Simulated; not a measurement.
# The band structure of MoTe₂ under strain

A single layer of MoTe₂ with a hexagonal cell, 3.6 Å from its lowest to its highest nuclei; a = 3.555 Å in the plane. Computed with PBE (a plane-wave cutoff of 420 eV and 12 × 12 × 1 k-points). Changes of the cell edges count from the unstrained cell. Each panel has its zero at its own valence-band top.

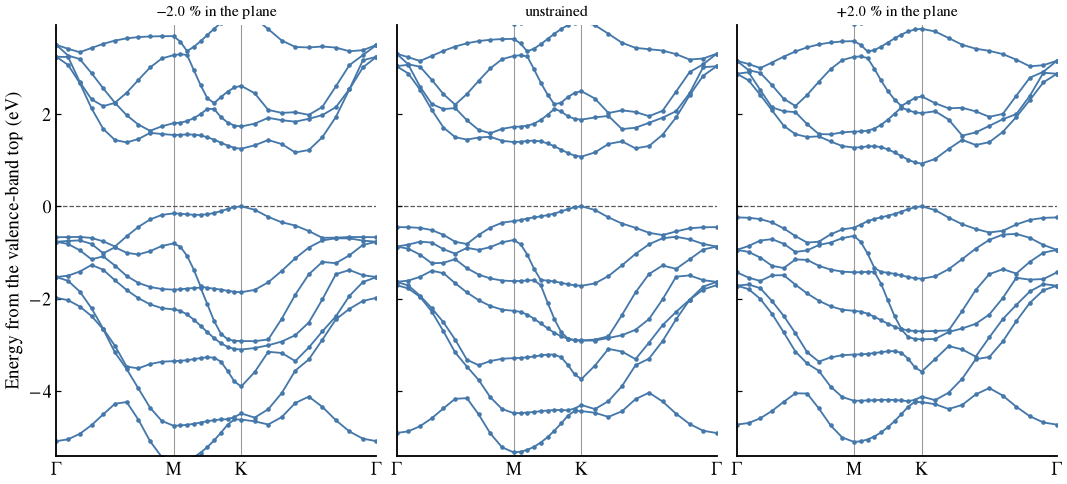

| cell | gap on the path (eV) | smallest vertical gap (eV) | valence top | conduction bottom |
| --- | --- | --- | --- | --- |
| −2.0 % in the plane | 1.17 | 1.25 | K | between K and Γ (about 40 % of the way from K) |
| unstrained | 1.08 | 1.08 | K | K |
| +2.0 % in the plane | 0.93 | 0.93 | K | K |

The gap on this path is largest at −2.0 % in the plane, 1.17 eV, and smallest at +2.0 % in the plane, 0.93 eV. Gaps from PBE tend to fall short of measured ones, often by a third or more. Spin–orbit coupling is left out.

What the underlying runs cost (SCF and bands, PBE, Te2Mo, 3 atoms, k-mesh 12×12×1, cutoff 420 eV): 3 runs, 42 to 45 s each, on 16 threads of Arm Neoverse V2, shared host.
